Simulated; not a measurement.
How methods differ on BH2OF (SMILES OBF)

The species is BH2OF (5 atoms), meant as a singlet with charge 0. As SMILES, `OBF`. The shape is that of a PBE0-D4/def2-TZVP optimisation. This is one conformer, not always the lowest.

```xyz
5

O    -0.9654    0.1574    0.1569
B     0.3650   -0.0302    0.2011
F     1.0392   -0.3237   -0.9095
H    -1.3372    0.0574   -0.7258
H     0.9483    0.0654    1.2360
```

Quantity: the energy change with the O1–B2 bond stretched from 1.344 to 2.689 Å, in eV. The values are calculated.

| level | kind | program | value (eV) | less FCI/STO-3G | CPU time (all runs) |
| --- | --- | --- | --- | --- | --- |
| r2SCAN/STO-3G (restricted) | meta-GGA | unnamed code | 7.46 | +1.33 | 4.4 s |
| BHLYP/STO-3G (restricted) | global hybrid | unnamed code | 8.57 | +2.44 | 1.9 s |
| wB97M-V/STO-3G (restricted) | range-separated hybrid | unnamed code | 8.19 | +2.06 | 32 s |
| wB97X/STO-3G (restricted) | range-separated hybrid | unnamed code | 8.23 | +2.10 | 8 s |
| B2PLYP/STO-3G (restricted) | double hybrid | unnamed code | 7.53 | +1.40 | 2.7 s |
| RPA@PBE/STO-3G (restricted) | RPA | unnamed code | 6.45 | +0.32 | 3.1 s |
| CCSD/STO-3G (restricted) | coupled cluster or CI | unnamed code | 6.28 | +0.15 | 0.4 s |
| CCSDT/STO-3G (restricted) | coupled cluster or CI | unnamed code | 6.15 | +0.02 | 1.2 s |
| FCI/STO-3G | exact in the basis | unnamed code | 6.13 | 0.00 | 24 s |

FCI/STO-3G is exact within its basis and frozen core, so for wave-function methods in that basis the difference is their error; functionals converge differently with the basis, so for them it is only a difference. The first shape isn't each level's own minimum. The values span 6.13 to 8.57 eV. All rows use very small basis sets, so even the best lies far from the true value. Times are those of the runs behind each value, whatever else they computed, on shared processors: orders of magnitude only.

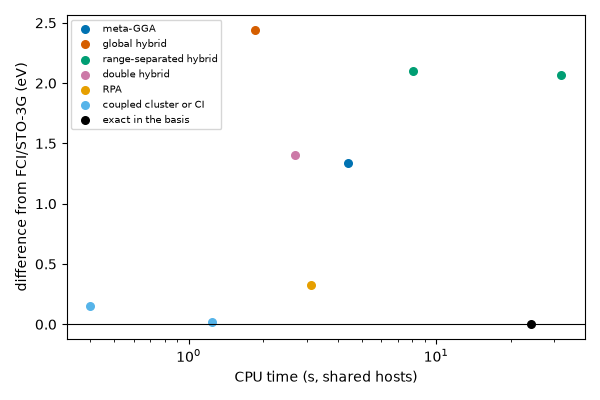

Difference from FCI/STO-3G against processor time, one point a level.

Hardware used for the timed run behind this: one thread of Arm Neoverse V1. The host was shared, and the program was a development build.
